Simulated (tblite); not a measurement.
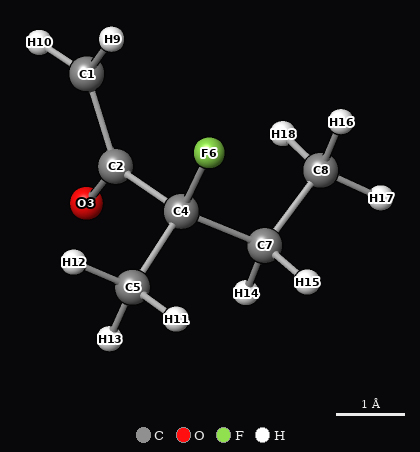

This is the input geometry for a relaxation of C6H10FO (multiplicity 2). A ball-and-stick model, seen at a tilt.

Computed with tblite, GFN2-xTB geometry optimisation, gas phase.

```xyz
18

C    -1.6316   -1.5528    0.9021
C    -1.0264   -0.2112    0.8097
O    -1.1427    0.5483    1.7749
C    -0.2638    0.1581   -0.4662
C    -1.0389    1.2471   -1.1734
F    -0.1819   -0.9100   -1.3264
C     1.1659    0.6130   -0.1422
C     2.0273   -0.4910    0.4719
H    -1.5373   -2.2479    0.0831
H    -2.1849   -1.8058    1.8078
H    -0.5564    1.5025   -2.1309
H    -2.0550    0.9059   -1.4200
H    -1.1261    2.1581   -0.5641
H     1.1560    1.4663    0.5426
H     1.6494    0.9482   -1.0622
H     2.0673   -1.3637   -0.1836
H     3.0434   -0.1316    0.6299
H     1.6268   -0.8272    1.4354
```

Where does the relaxation end?

Answer. Over 88 geometry steps the energy falls by 14.2 kJ/mol. H10 moves most after the best rigid fit: 0.40 Å. By element the largest moves are H 0.40 Å, O 0.24 Å, C 0.22 Å, F 0.11 Å. Some distances before and after: C1–C2 1.475 → 1.409 Å, C4–F6 1.374 → 1.392 Å, C1–H10 1.091 → 1.076 Å, C5–H11 1.102 → 1.087 Å. Among the angles between lasting bonds that change: C1–C2–O3 118.2° → 123.8°, O3–C2–C4 123.4° → 118.4°, C4–C7–H14 110.8° → 107.6°. Cost: 0.54 s on 1 thread of Arm Neoverse V1, with other jobs on the host.

Final geometry:

```xyz
18

C    -1.4111   -1.5463    0.9407
C    -1.0546   -0.1934    0.7742
O    -1.2652    0.6793    1.6181
C    -0.3003    0.1979   -0.5113
C    -1.0492    1.3365   -1.1985
F    -0.2761   -0.8845   -1.3858
C     1.1434    0.5750   -0.1657
C     1.8934   -0.5706    0.5051
H    -1.1951   -2.2804    0.1871
H    -1.8033   -1.8687    1.8894
H    -0.4961    1.6736   -2.0718
H    -2.0312    0.9923   -1.5165
H    -1.1699    2.1584   -0.4990
H     1.1087    1.4413    0.4957
H     1.6545    0.8592   -1.0880
H     1.9088   -1.4440   -0.1428
H     2.9183   -0.2746    0.7127
H     1.4160   -0.8447    1.4447
```

After the run, drawn alike:

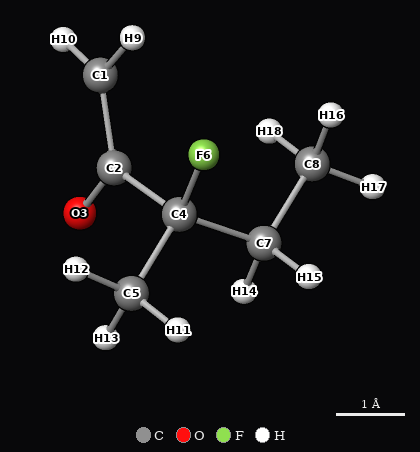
